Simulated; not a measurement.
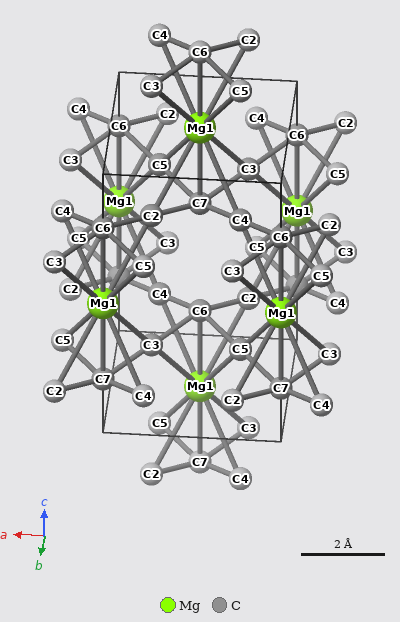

**Figure 1.** The structure (ball-and-stick view of the cell 2 times as large as that of the calculation, set on its symmetry axes, seen at an oblique angle; neighbours outside the cell are drawn fainter; atoms are numbered from 1 in the order of the input). An atom can appear more than once, as a periodic image.

# Two runs on MgC₆

System: MgC₆ (I4/mmm, 7 atoms in the cell).
Method of the first run: DFT PBE, scalar-relativistic, plane waves, PAW, spin-polarised.

The structure was made by a generator, so it may or may not be a known phase. Text and figures count atoms from 1; the logs count them from 0 in places.

Input file, the first run:
```yaml
crystal:
  lattice:
    - [-2.1645208341, 2.1645208341, 3.8197061991]
    - [2.1645208341, -2.1645208341, 3.8197061991]
    - [2.1645208341, 2.1645208341, -3.8197061991]
  atoms:
    - { symbol: Mg, position: [0.5, 0.5, 0.0] }
    - { symbol: C, position: [0.5, 0.5, 0.5], spin: 1.0 }
    - { symbol: C, position: [0.0, 0.0, 0.5], spin: 1.0 }
    - { symbol: C, position: [0.5, 0.0, 0.0], spin: 1.0 }
    - { symbol: C, position: [0.0, 0.5, 0.0], spin: 1.0 }
    - { symbol: C, position: [0.7923430466, 0.7923430466, 0.0], spin: 1.0 }
    - { symbol: C, position: [0.2076569534, 0.2076569534, 0.0], spin: 1.0 }
basis:
  ecutwfc: 420
kpoints:
  mp_grid: { grid: [6, 6, 6] }
hamiltonian:
  xc: pbe
scf:
  occupations: { method: gaussian, width: 0.1 }
  lower_state_search: "off"
output:
  forces: true
  stress: true
  eigenvalues: true
  populations: true
magnetization:
  spin_polarized: true
```

Command:
```bash
dft run input.yaml --threads 1 --pin off --max-ram 2560MiB --backend cpu --events-out ev --progress --plain --runs-dir out
```

Hardware: 1 thread of Arm Neoverse N1, 98 GiB of memory available, shared host.

Output, shortened to warnings, some set-up lines, iterations and results (the first run):
```
WARN: the starting moments were not kept: the SCF closed with an absolute magnetisation of 5.4e-6 μB, where they sum to 6 μB in size (6 sites). That is at most 0.1 of that sum. Measured as dr2_m measures the in/out step, that magnetisation stands 4.4e-12 eV from none, at or under the dr2_threshold of 1.0e-7 eV: it is no larger than a step whose dr2_m would equal this threshold. The system may …
Basis set: ecut = 420 eV, 1405 PW (Γ), exchange–correlation on 72×72×72 points (8 copies of the dense FFT grid, shifted against one another)
Symmetry: 16 space group operations
k-points: 30 of 216
Initial density: superposition of atomic densities (chi_scale 0.1, normalization cell, long waves kept (reshape's long-wave potential 0.01 eV rms))
[...]
SCF iter   1: F=—  HF=-3409.991071 eV  |F-HF|=—  |Δ(HF+E_count)|=         —  Δρ=6.62e-2 (↑4.40e-2 ↓6.62e-2)  dr2=2.94e0  dr2_m=1.45e0  M=1.587 μB ∫|m|=1.596 μB  β_m=0.30  …
SCF iter   2: F=—  HF=-3410.359986 eV  |F-HF|=—  |Δ(HF+E_count)|=   3.69e-1  Δρ=5.05e-2 (↑3.27e-2 ↓5.05e-2)  dr2=1.66e0  dr2_m=8.69e-1  M=1.235 μB ∫|m|=1.249 μB  β_m=0.30  …
SCF iter   3: F=—  HF=-3410.316895 eV  |F-HF|=—  |Δ(HF+E_count)|=   4.31e-2  Δρ=2.97e-2 (↑2.80e-2 ↓2.97e-2)  dr2=1.09e-1  dr2_m=5.27e-1  M=0.973 μB ∫|m|=0.983 μB  β_m=0.30  …
SCF iter   4: F=—  HF=-3410.541739 eV  |F-HF|=—  |Δ(HF+E_count)|=   2.25e-1  Δρ=2.27e-2 (↑2.27e-2 ↓2.24e-2)  dr2=3.59e-2  dr2_m=3.26e-1  M=0.752 μB ∫|m|=0.763 μB  β_m=0.30  …
SCF iter   5: F=—  HF=-3410.694365 eV  |F-HF|=—  |Δ(HF+E_count)|=   1.53e-1  Δρ=1.78e-2 (↑1.78e-2 ↓1.73e-2)  dr2=1.14e-2  dr2_m=1.99e-1  M=0.589 μB ∫|m|=0.600 μB  β_m=0.30  …
[... 7 lines ...]
SCF iter  13: F=—  HF=-3410.913694 eV  |F-HF|=—  |Δ(HF+E_count)|=   5.36e-7  Δρ=7.58e-6 (↑6.35e-6 ↓7.58e-6)  dr2=1.81e-7  dr2_m=9.45e-9  M=-0.000 μB ∫|m|=0.000 μB  β_m=0.98  …
SCF iter  14: F=-3410.913694 eV  HF=-3410.913694 eV  |F-HF|=1.10e-8  |Δ(HF+E_count)|=   1.81e-7  Δρ=1.81e-6 (↑1.81e-6 ↓1.60e-6)  dr2=1.42e-8  dr2_m=2.66e-10  M=-0.000 μB …
SCF iter  15: F=-3410.913694 eV  HF=-3410.913694 eV  |F-HF|=3.04e-10  |Δ(HF+E_count)|=   1.46e-8  Δρ=5.21e-7 (↑5.17e-7 ↓5.21e-7)  dr2=4.70e-10  dr2_m=1.13e-10  M=0.000 μB …
SCF iter  16: F=-3410.913694 eV  HF=-3410.913694 eV  |F-HF|=1.41e-11  |Δ(HF+E_count)|=  5.26e-10  Δρ=1.48e-7 (↑1.44e-7 ↓1.48e-7)  dr2=2.63e-11  dr2_m=6.93e-12  M=0.000 μB …
SCF 1 converged in 16 iterations: F = -3410.913694 eV  dr2 = 2.63e-11
SCF converged after 16 iterations
Magnetization: 0.0000 μB (17.0000 up, 17.0000 down)
Absolute magnetization: 0.0000 μB (∫|ρ↑−ρ↓|, with the PAW one-centre terms)
Spin contamination: 0.0000 ħ² per cell (⟨S²⟩ above its minimum at these occupations)
Per-site moments (μB) at R_I (Å): [(-1.2545669223114357e-8, 0.9212482515734851), (-1.9997067154915108e-7, 0.6452971460337036), (-1.999706716634349e-7, 0.6452971460337036), (-1.9997067163097558e-7, 0.6452971460337036), (-1.9997067169588615e-7, 0.6452971460337036), (9.056322191952688e-7, …
Free energy (F): -3410.913694 eV
Harris-Foulkes:  -3410.913694 eV  (|F-HF|=1.41e-11)
Internal energy: -3410.900861 eV  (E = F + TS)
E sigma→0 (E₀):  -3410.907278 eV
Entropy (-TS):   -0.012834 eV (-1.833 meV/atom)
Fermi energy:    7.621908 eV
--- Per-component energies (eV) ---
  E_band       = -362.476904
  E_kinetic    = 590.972159
  E_local      = -2378.052245  (includes V_loc(G=0)·N_el)
  E_nonlocal   = 258.845779
  E_hartree    = 807.141733
  E_xc         = -311.506727
  E_vxc        = -387.033286  (∫ρ·V_xc dr)
  E_paw        = -882.560575  (= ΣΔE_a)
  E_vpaw       = -61.492861  (= ΣTr[D̂ρ^β])
  E_aug_tail   = 0.000028  (compensation charges beyond the density's cutoff)
  E_ewald      = -1495.741013
  E_smearing   = -0.012834  (= −TS)
  E_closure    = 0.000000  (closes the sum)
  Σ components = -3410.913694   (vs F -3410.913694, Δ=0.00e0)
--- Forces (eV/Å), atoms counted from 1 ---
  atom   1  Mg     0.00000000     0.00000000    -0.00000000
  atom   2  C      0.00000000    -0.00000000     0.00000000
  atom   3  C      0.00000000    -0.00000000    -0.00000000
  atom   4  C      0.00000000     0.00000000    -0.00000000
  atom   5  C      0.00000000     0.00000000     0.00000000
  atom   6  C      0.00000000     0.00000000     0.03775143
  atom   7  C     -0.00000000     0.00000000    -0.03775143
  max |Σ_I F_I| component: 1.73e-17 eV/Å
--- Stress (GPa, compression-positive) ---
       -0.317220      -0.000000       0.000000
       -0.000000      -0.317220      -0.000000
        0.000000      -0.000000       0.097160
  P = ⅓ Tr σ = -0.1791 GPa (-1.791 kbar)
--- Löwdin populations: 7 sites ---
  site symbol       q [e]    m [muB]
     0     Mg      8.3059     0.0000
     1      C      4.3287    -0.0000
     2      C      4.3287    -0.0000
     3      C      4.3287    -0.0000
     4      C      4.3287    -0.0000
     5      C      4.0256     0.0000
     6      C      4.0256     0.0000
  spilling = 0.009646 (of n_electrons = 34.000000)
```

For the second run the input was changed thus:
```diff
-    - [-2.1645208341, 2.1645208341, 3.8197061991]
-    - [2.1645208341, -2.1645208341, 3.8197061991]
-    - [2.1645208341, 2.1645208341, -3.8197061991]
+    - [-2.22042318, 2.22042318, 3.87531338]
+    - [2.22042318, -2.22042318, 3.87531338]
+    - [2.22042318, 2.22042318, -3.87531338]
-    - { symbol: C, position: [0.7923430466, 0.7923430466, 0.0], spin: 1.0 }
-    - { symbol: C, position: [0.2076569534, 0.2076569534, 0.0], spin: 1.0 }
+    - { symbol: C, position: [0.77215474, 0.77215474, 0.0], spin: 1.0 }
+    - { symbol: C, position: [0.22784526, 0.22784526, 0.0], spin: 1.0 }
```

Predict how the results change.

With the same functional and potentials, the second run lies 33.4 meV per atom higher. The pressure goes from −0.18 to −3.64 GPa. The largest force goes from 0.038 to 0.862 eV/Å. The volume per atom goes from 10.23 to 10.92 Å³. The SCF takes 18 iterations against 16. The plane waves at Γ go from 1405 to 1493.

Output, shortened to warnings, some set-up lines, iterations and results (the second run):
```
WARN: the starting moments were not kept: the SCF closed with an absolute magnetisation of 7.9e-6 μB, where they sum to 6 μB in size (6 sites). That is at most 0.1 of that sum. Measured as dr2_m measures the in/out step, that magnetisation stands 6.5e-12 eV from none, at or under the dr2_threshold of 1.0e-7 eV: it is no larger than a step whose dr2_m would equal this threshold. The system may …
Basis set: ecut = 420 eV, 1493 PW (Γ), exchange–correlation on 72×72×72 points (8 copies of the dense FFT grid, shifted against one another)
Symmetry: 16 space group operations
k-points: 30 of 216
Initial density: superposition of atomic densities (chi_scale 0.1, normalization cell, long waves kept (reshape's long-wave potential 0.01 eV rms))
[...]
SCF iter   1: F=—  HF=-3409.931758 eV  |F-HF|=—  |Δ(HF+E_count)|=         —  Δρ=6.15e-2 (↑4.05e-2 ↓6.15e-2)  dr2=2.76e0  dr2_m=1.34e0  M=1.720 μB ∫|m|=1.736 μB  β_m=0.30  …
SCF iter   2: F=—  HF=-3410.270145 eV  |F-HF|=—  |Δ(HF+E_count)|=   3.38e-1  Δρ=4.59e-2 (↑2.93e-2 ↓4.59e-2)  dr2=1.65e0  dr2_m=7.35e-1  M=1.537 μB ∫|m|=1.548 μB  β_m=0.30  …
SCF iter   3: F=—  HF=-3410.125713 eV  |F-HF|=—  |Δ(HF+E_count)|=   1.44e-1  Δρ=2.56e-2 (↑2.56e-2 ↓2.52e-2)  dr2=8.39e-2  dr2_m=4.31e-1  M=1.296 μB ∫|m|=1.311 μB  β_m=0.30  …
SCF iter   4: F=—  HF=-3410.333311 eV  |F-HF|=—  |Δ(HF+E_count)|=   2.08e-1  Δρ=1.98e-2 (↑1.98e-2 ↓1.96e-2)  dr2=4.08e-2  dr2_m=2.64e-1  M=1.109 μB ∫|m|=1.121 μB  β_m=0.30  …
SCF iter   5: F=—  HF=-3410.464429 eV  |F-HF|=—  |Δ(HF+E_count)|=   1.31e-1  Δρ=1.56e-2 (↑1.54e-2 ↓1.56e-2)  dr2=7.57e-3  dr2_m=1.67e-1  M=0.930 μB ∫|m|=0.941 μB  β_m=0.30  …
[... 9 lines ...]
SCF iter  15: F=-3410.679596 eV  HF=-3410.679596 eV  |F-HF|=2.69e-8  |Δ(HF+E_count)|=   2.86e-7  Δρ=4.59e-6 (↑3.82e-6 ↓4.59e-6)  dr2=2.30e-8  dr2_m=9.73e-9  M=-0.000 μB …
SCF iter  16: F=-3410.679596 eV  HF=-3410.679596 eV  |F-HF|=2.06e-9  |Δ(HF+E_count)|=   3.93e-8  Δρ=1.07e-6 (↑1.07e-6 ↓9.17e-7)  dr2=4.68e-9  dr2_m=1.77e-10  M=-0.000 μB …
SCF iter  17: F=-3410.679596 eV  HF=-3410.679596 eV  |F-HF|=2.60e-10  |Δ(HF+E_count)|=   2.90e-9  Δρ=5.98e-7 (↑5.98e-7 ↓5.69e-7)  dr2=7.63e-10  dr2_m=1.20e-10  M=0.000 μB …
SCF iter  18: F=-3410.679596 eV  HF=-3410.679596 eV  |F-HF|=2.64e-11  |Δ(HF+E_count)|=  5.28e-10  Δρ=1.51e-7 (↑1.50e-7 ↓1.51e-7)  dr2=3.78e-11  dr2_m=1.15e-11  M=0.000 μB …
SCF 1 converged in 18 iterations: F = -3410.679596 eV  dr2 = 3.78e-11
SCF converged after 18 iterations
Magnetization: 0.0000 μB (17.0000 up, 17.0000 down)
Absolute magnetization: 0.0000 μB (∫|ρ↑−ρ↓|, with the PAW one-centre terms)
Spin contamination: 0.0000 ħ² per cell (⟨S²⟩ above its minimum at these occupations)
Per-site moments (μB) at R_I (Å): [(8.489556735908309e-8, 0.8701150469157475), (3.4927369860740444e-7, 0.6515182467063645), (3.4927369862321494e-7, 0.6515182467063645), (3.4927369867558694e-7, 0.6515182467063645), (3.492736986990818e-7, 0.6515182467063645), (8.322063799782175e-7, …
Free energy (F): -3410.679596 eV
Harris-Foulkes:  -3410.679596 eV  (|F-HF|=2.64e-11)
Internal energy: -3410.658571 eV  (E = F + TS)
E sigma→0 (E₀):  -3410.669084 eV
Entropy (-TS):   -0.021025 eV (-3.004 meV/atom)
Fermi energy:    6.850069 eV
--- Per-component energies (eV) ---
  E_band       = -384.232980
  E_kinetic    = 585.758823
  E_local      = -2482.342390  (includes V_loc(G=0)·N_el)
  E_nonlocal   = 258.443592
  E_hartree    = 849.679639
  E_xc         = -309.814388
  E_vxc        = -384.762969  (∫ρ·V_xc dr)
  E_paw        = -882.046438  (= ΣΔE_a)
  E_vpaw       = -60.689563  (= ΣTr[D̂ρ^β])
  E_aug_tail   = 0.000019  (compensation charges beyond the density's cutoff)
  E_ewald      = -1430.337429
  E_smearing   = -0.021025  (= −TS)
  E_closure    = 0.000000  (closes the sum)
  Σ components = -3410.679596   (vs F -3410.679596, Δ=0.00e0)
--- Forces (eV/Å), atoms counted from 1 ---
  atom   1  Mg     0.00000000     0.00000000    -0.00000000
  atom   2  C      0.00000000    -0.00000000     0.00000000
  atom   3  C      0.00000000    -0.00000000     0.00000000
  atom   4  C      0.00000000     0.00000000     0.00000000
  atom   5  C     -0.00000000     0.00000000     0.00000000
  atom   6  C      0.00000000     0.00000000     0.86184501
  atom   7  C      0.00000000    -0.00000000    -0.86184501
  max |Σ_I F_I| component: 4.34e-19 eV/Å
--- Stress (GPa, compression-positive) ---
       -7.768147       0.000000       0.000000
        0.000000      -7.768147       0.000000
       -0.000000       0.000000       4.611356
  P = ⅓ Tr σ = -3.6416 GPa (-36.416 kbar)
--- Löwdin populations: 7 sites ---
  site symbol       q [e]    m [muB]
     0     Mg      8.2955     0.0000
     1      C      4.3103     0.0000
     2      C      4.3103     0.0000
     3      C      4.3103     0.0000
     4      C      4.3103     0.0000
     5      C      4.0649     0.0000
     6      C      4.0649     0.0000
  spilling = 0.009807 (of n_electrons = 34.000000)
```

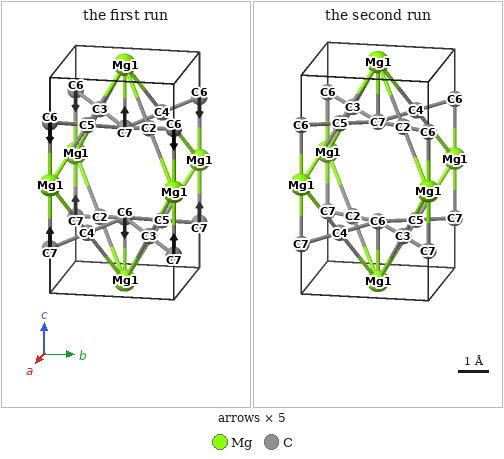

**Figure 2.** The two input geometries at one scale (ball-and-stick view of the cell 2 times as large as that of the calculation, set on its symmetry axes, seen slightly off an axis). The black arrows on the first give the shifts of the atoms relative to the cell, magnified 5 times. The largest moves relative to the cell, 0.16 Å, are those of C6 and C7. Mg stays in place. Cell: a = b 4.329 → 4.441 Å (+2.6 %), c 7.639 → 7.751 Å (+1.5 %). Volume +6.8 %. Among the contacts that change: Mg1–C6 2.233 → 2.109 Å, Mg1–C2 2.447 → 2.494 Å, C2–C6 1.564 → 1.579 Å.

The two runs side by side:

| quantity | the first run | the second run |
| --- | --- | --- |
| outcome | converged | converged |
| free energy per atom (eV) | −487.2734 | −487.2399 |
| energy per atom, smearing taken to zero (eV) | −487.2725 | −487.2384 |
| gap on the mesh (eV) | 0.00 | 0.00 |
| net moment of the cell (μB) | 0.00 | 0.00 |
| absolute moment of the cell (μB) | 0.00 | 0.00 |
| pressure (GPa) | −0.18 | −3.64 |
| volume per atom (Å³) | 10.23 | 10.92 |
| largest force (eV/Å) | 0.038 | 0.862 |
| SCF iterations | 16 | 18 |
| irreducible k-points | 30 | 30 |
| plane waves at Γ | 1405 | 1493 |
| wall time (shared host) | 25 s | 30 s |

For both runs: Warnings: some starting moments were not kept.
